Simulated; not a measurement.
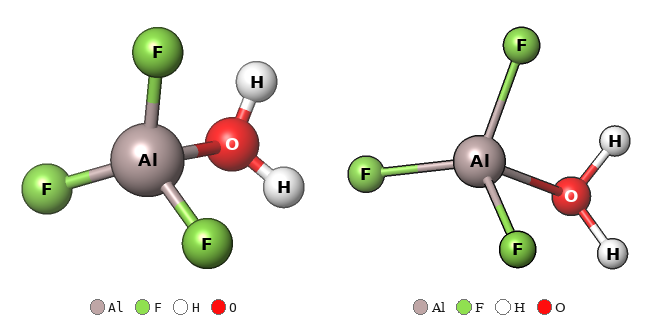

Two views of one molecule.

Question: Count the atoms of each element.

Answer: AlF3H2O, 7 atoms: 1 aluminium, 3 fluorine, 2 hydrogen and 1 oxygen.

Question: How many bonds of each kind are drawn?

Answer: 3 Al–F, 2 O–H, 1 Al–O. Sticks follow a distance rule.

Question: Which point group does it belong to?

Answer: Cs.

The parts below concern this one geometry. Atoms keep their numbers from picture to picture. The computed structure is the end point of a PBE0-D4/def2-TZVP optimisation.

### Shape

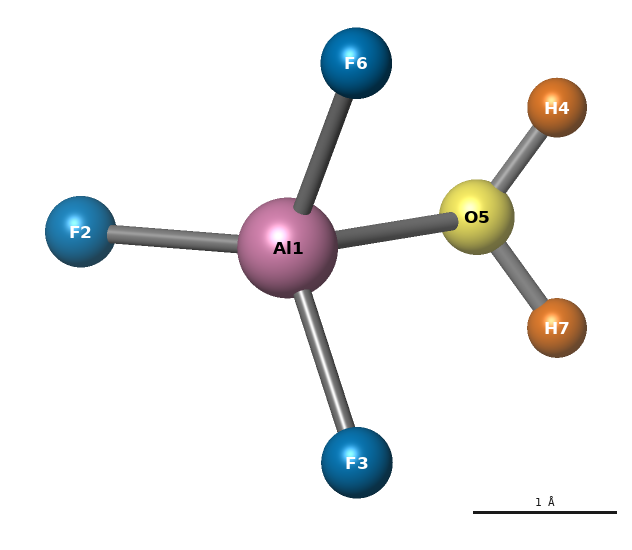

Numbered structure.

What are the angles F2–Al1–O5, F2–Al1–F3, F3–Al1–F6, F3–Al1–O5, Al1–O5–H4, H4–O5–H7?

| angle | degrees |
| --- | --- |
| F2–Al1–O5 | 105.3 |
| F2–Al1–F3 | 117.2 |
| F3–Al1–F6 | 118.0 |
| F3–Al1–O5 | 96.2 |
| Al1–O5–H4 | 112.2 |
| H4–O5–H7 | 108.5 |

### Vibrations

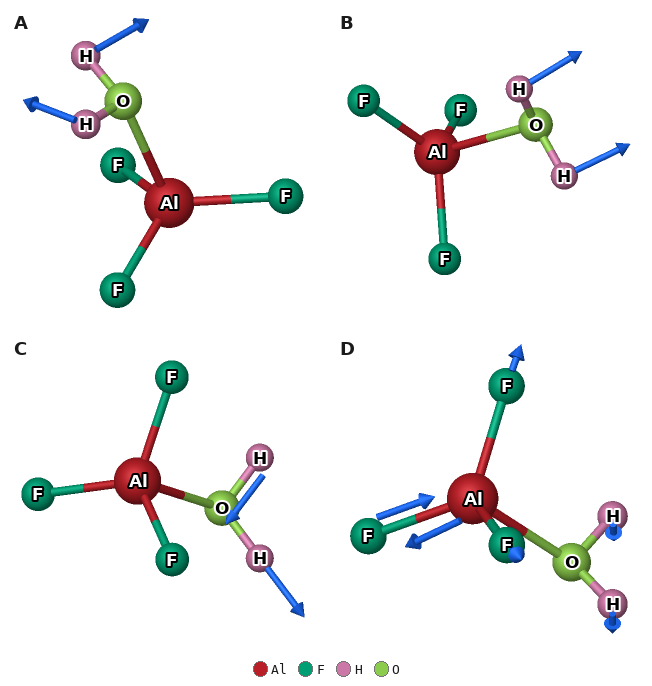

4 normal modes of one molecule or complex, as arrows. Harmonic vibrations computed with RKS PBE0-D4/def2-TZVP at a stationary point of the same level.

Question: Match the panels to the wavenumbers 186 cm⁻¹, 502 cm⁻¹, 910 cm⁻¹, 3886 cm⁻¹.

Answer: A: 186 cm⁻¹, a torsion or out-of-plane motion in which bond lengths and bond angles hardly change
B: 502 cm⁻¹, Al–O–H bending
C: 3886 cm⁻¹, out-of-phase stretching of 2 O–H bonds
D: 910 cm⁻¹, out-of-phase stretching of 3 Al–F bonds

### Thermal motion

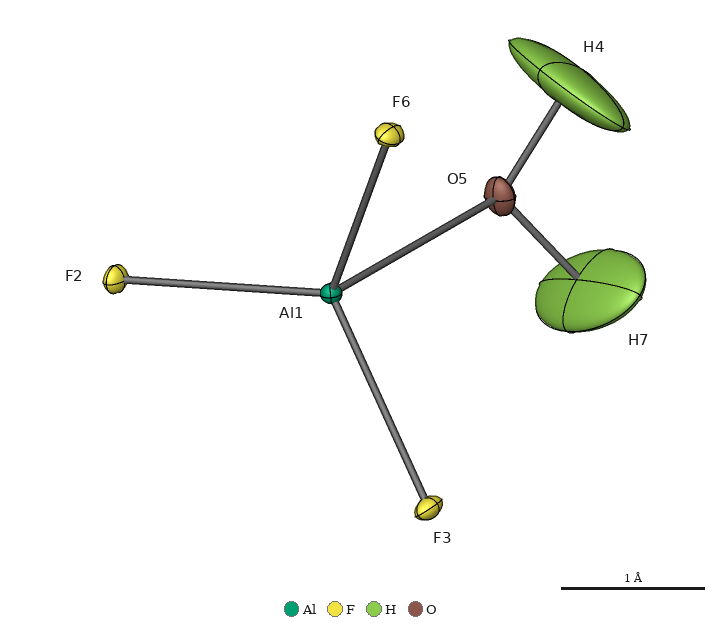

Displacement ellipsoids at the 50 % level, from the internal vibrations of the free molecule (harmonic, no overall translation or rotation; no half-axis is drawn under 0.075 Å). Vibrations computed with RKS PBE0-D4/def2-TZVP. Temperature: 298 K.

Question: Which atom has the largest mean-square displacement?

Answer: H4, H7, with U_eq = 0.0765 Å².

Question: Does H7 move more along its bond or across it?

Answer: Across it: the root-mean-square amplitude is 0.109 Å along the bond and up to 0.416 Å across, since bending and torsion are softer than stretching.

List U_eq and the three principal root-mean-square amplitudes for each kind of atom.

```
  atom  U_eq (Å²)   rms amplitudes (Å)
   Al1     0.0016  0.037, 0.040, 0.041
    F2     0.0038  0.042, 0.065, 0.074
F3, F6     0.0041  0.043, 0.062, 0.081
H4, H7     0.0759  0.091, 0.219, 0.414
    O5     0.0060  0.056, 0.078, 0.094
```

### Electronic properties

Method: RKS PBE0-D4/def2-TZVPP.

Predict the main results.

- HOMO energy (Kohn–Sham orbital): −10.63 eV
- LUMO energy (Kohn–Sham orbital): −0.88 eV
- HOMO–LUMO gap: 9.75 eV
- dispersion correction: −8.2 kJ/mol

### Charges

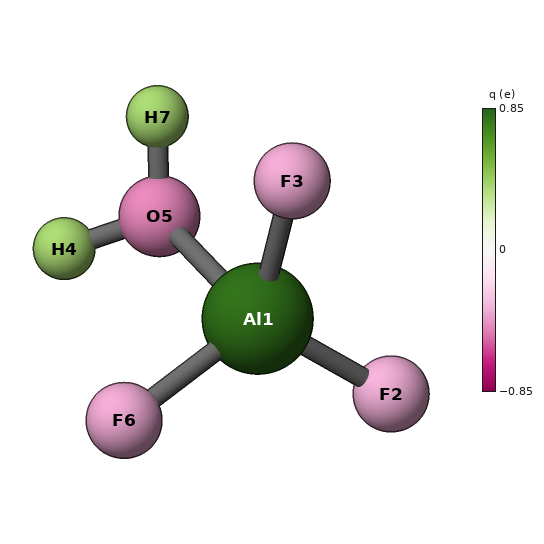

Atoms are coloured by their Mulliken charges. Properties computed with RKS PBE0-D4/def2-TZVP.

Give the Mulliken charges atom by atom.

| atom | value (e) |
| --- | --- |
| Al1 | 0.80 |
| F2 | −0.36 |
| F3 | −0.37 |
| H4 | 0.39 |
| O5 | −0.47 |
| F6 | −0.37 |
| H7 | 0.39 |

Mulliken values depend strongly on the basis set and can even reverse the polarity of a bond.

Wall times with 7 atoms in the input: PBE0-D4/def2-TZVPP, 1.5 s; PBE0-D4/def2-TZVP relaxation, 14 s; PBE0-D4/def2-TZVP vibrational analysis, 56 s. They ran on 4 threads of Arm Neoverse V2. Launch command: `dft run in.yaml --threads 4 --pin off --events-out ev --progress --plain --max-ram 9574MiB`. The times give a sense of scale, and aren't a controlled comparison. The hosts were shared, and the program was a development build.
